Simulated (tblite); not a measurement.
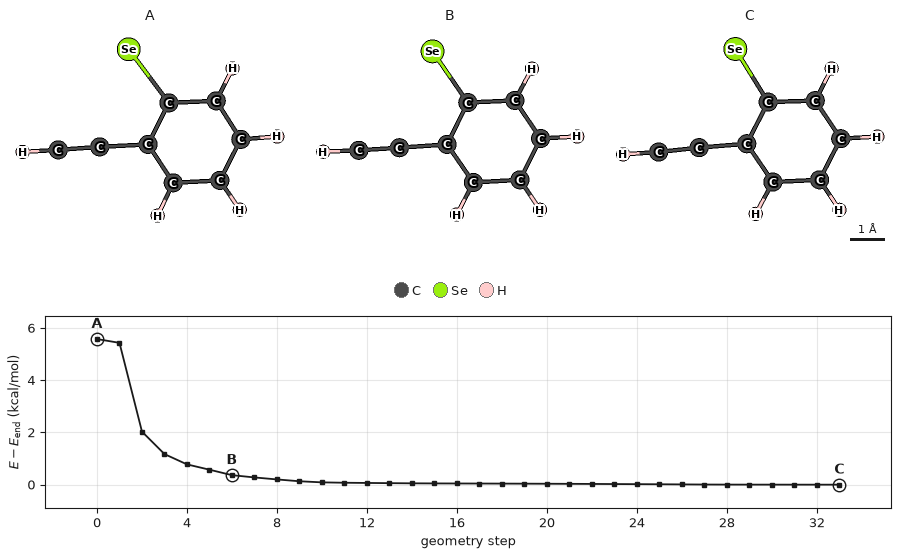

Frames of a relaxation of C8H5Se (charge −1), marked on the history of the run. The picture is a ball-and-stick view, seen at a tilt.

Computed with tblite 0.8.0, GFN2-xTB geometry optimisation, gas phase. 

Describe the path.

Answer. Over 33 geometry steps the energy falls by 5.58 kcal/mol. The largest move after the best rigid fit is that of the Se atom, 0.20 Å. Largest moves by element: Se 0.20 Å, H 0.08 Å, C 0.07 Å. Among the contacts that change: C–Se 2.011 → 1.877 Å, C–C 1.225 → 1.201 Å, C–C 1.431 → 1.412 Å, C–H 1.066 → 1.083 Å. Bond angles that change, for instance: C–C–Se 117.8° → 122.3°, C–C–Se 123.9° → 119.4°, C–C–H 122.7° → 118.7°. The run took 0.18 s on 1 thread of Arm Neoverse V2 (shared host). From step 0 to 6: the Se atom moves most (0.13 Å), energy −5.21 kcal/mol. From step 6 to 33: the Se atom moves most (0.11 Å), energy −0.36 kcal/mol.
